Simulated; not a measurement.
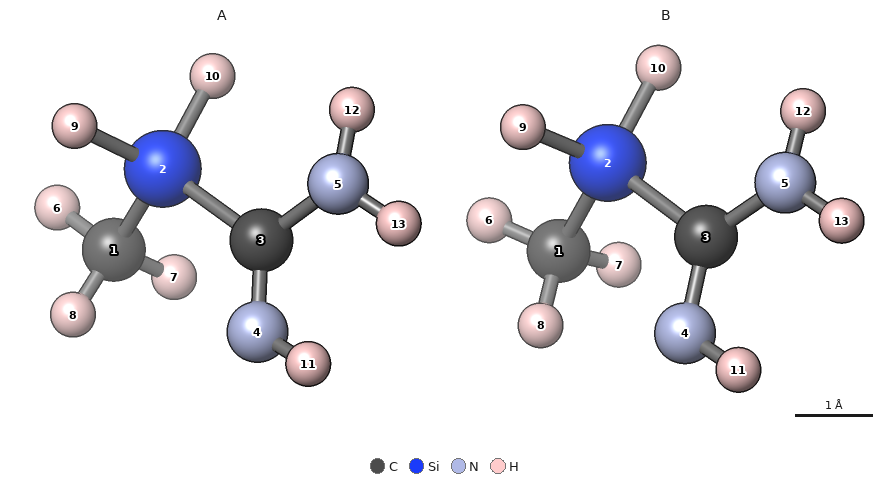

Two geometries of C2H8N2Si (coarse preliminary run), drawn at one scale. One is the start of a relaxation, the other its converged end. A ball-and-stick model, seen from a free direction.

These are results of RKS PBE-D4/def2-SVP, not measurements. (force threshold 0.03 eV/Å; at most 200 steps)

Question: Which geometry has the lower energy?

Answer: Structure B is the relaxed one. The start comes from a force field. The largest move after the best rigid fit is that of H8, 0.35 Å. Largest moves by element: H 0.35 Å, N 0.22 Å, Si 0.08 Å, C 0.06 Å. Some distances before and after: C1–Si2 1.786 → 1.879 Å, C3–N4 1.203 → 1.295 Å, C1–H8 1.057 → 1.109 Å, C1–H6 1.155 → 1.108 Å. Among the angles between lasting bonds that change: N4–C3–N5 119.9° → 127.6°, Si2–C3–N4 121.3° → 114.0°, Si2–C1–H8 114.5° → 107.2°. After 7 accepted moves (8 points after the start) the energy has fallen by 0.732 eV. The largest force component goes from 6.7 to 0.017 eV/Å. The line search rejected the trial step at point 5 of the run, counted from 0.

Run time: the run behind this (13 atoms in its input) needed 13 s of wall time on 4 threads of Arm Neoverse V1. Command: `dft run in.yaml --threads 4 --pin off --events-out ev --progress --plain --max-ram 10444MiB`. The host was shared, so the time is rough. The program was a development build.
